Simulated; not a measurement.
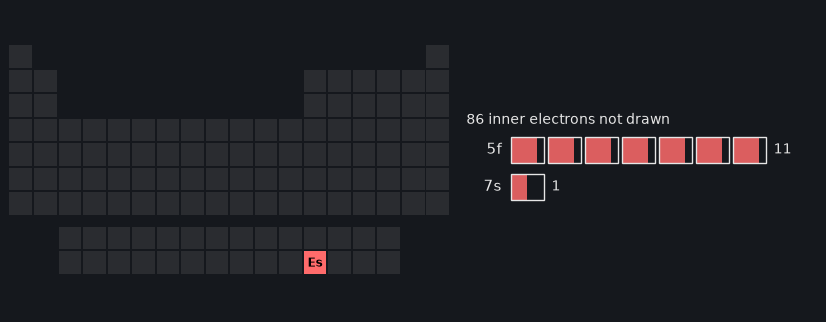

*Left, the place of einsteinium in the periodic table; right, the outer shells as the input fills them: a box for each of the 2l + 1 orbitals, shaded by the share of the shell that is filled, with the electron count at the right.*

**Es⁺: atomic calculation**

The einsteinium ion Es⁺ in the configuration [Rn] 5f11 7s1. Computed at this level: non-relativistic Kohn-Sham, PBE, spin-unpolarised, spherical densities, point nucleus (the in-house radial solver).

## The input
```
Z 99
configuration [Rn] 5f11 7s1
relativity non-relativistic
functional pbe,pbe
spin unpolarised
nucleus point
mixing 0.05
max_iterations 96
```

Energies in input and log are in hartree, lengths in bohr.

The run was one of a batch that the task file lists, launched with:
```bash
python <driver script> task.json out
```

## Log
```
1s      1   2.0000       -4299.32586245
2s      1   2.0000        -756.88396095
2p      1   6.0000        -734.14924938
3s      1   2.0000        -195.33000966
3p      1   6.0000        -184.02424655
3d      1  10.0000        -162.89918674
4s      1   2.0000         -51.13878957
4p      1   6.0000         -45.77952820
4d      1  10.0000         -35.74901912
4f      1  14.0000         -21.73715921
5s      1   2.0000         -11.23261713
5p      1   6.0000          -9.05931966
5d      1  10.0000          -5.20631295
5f      1  11.0000          -0.69711989
6s      1   2.0000          -1.63274839
6p      1   6.0000          -1.04948222
7s      1   1.0000          -0.28738077
Etot -30549.52515871988
Ekin 30543.803066302393
Encl -72478.91650866257
Eh 11876.99458079144
Exc -491.40629715114557
err 2.5218399825620463e-09
it 23
```

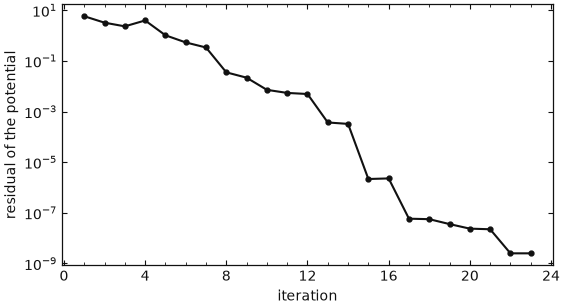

*Convergence: residual of the potential against the iteration.*

The residual falls almost steadily, with no more than small rises or pauses. It goes from 5.8 to 2.5×10⁻⁹ in 23 steps.

## Outcome

| quantity | value |
| --- | --- |
| outcome | converged |
| total energy | −30549.5252 hartree |
| kinetic energy | 30543.8031 hartree |
| electron–nucleus energy | −72478.9165 hartree |
| Hartree energy | 11876.9946 hartree |
| exchange–correlation energy | −491.406297 hartree |
| radius at density 0.001 e/bohr³ | 4.62 bohr |
| SCF iterations | 23 |
| hardware | 1 thread of Arm Neoverse N1, 40 GiB of memory available, shared host |

## What is odd here

A numerical setting was moved from its usual value: mixing factor beta = 0.05. The program ran to the end, and its total energy equals that of the same run with the usual input (−30549.52516 hartree) within 10⁻⁵ hartree, so the oddity leaves no trace in it. Relativity is left out, which matters for an atom this heavy.

Of two timed runs behind this, the shorter needed 0.2 s of wall time and the longer 0.3 s, on one thread of Arm Neoverse N1. The machines were shared with other jobs.
